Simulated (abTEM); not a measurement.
# Diffracted beams against thickness: AgO along [110]

AgO, cubic, space group F4̄3m (No. 216); a = 5.045 Å. A parallel beam of 200 keV electrons enters along [110]; the intensities behind ever thicker crystals come from a multislice simulation (abTEM), averaged over 3 snapshots of vibrating atoms. Each diffracted beam stands for itself alone; its equivalents by symmetry are as strong.

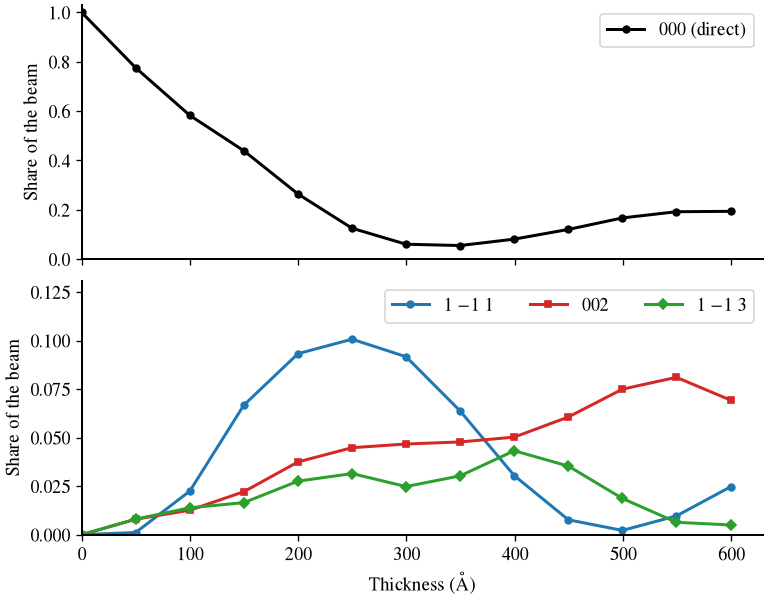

The direct beam falls to 6 % near 350 Å and is back at 19 % near 599 Å. Electrons scatter so strongly that those in the diffracted beams are scattered back again; in thick crystals intensity swings to and fro between the beams. The strongest diffracted beam, 1 −1 1, reaches 10.1 % at 250 Å. The potential includes the change by bonding. With free atoms instead, the largest difference among the thicknesses shown is on 000 at 200 Å: 19.9 instead of 26.4 %. The points lie 50 Å apart, so quicker swings would not show. Whether AgO takes this structure at room conditions isn't tested here.

Measured cost: 90 s on 1 thread of Arm Neoverse V1, shared host (abTEM, diffraction pattern, AgO).
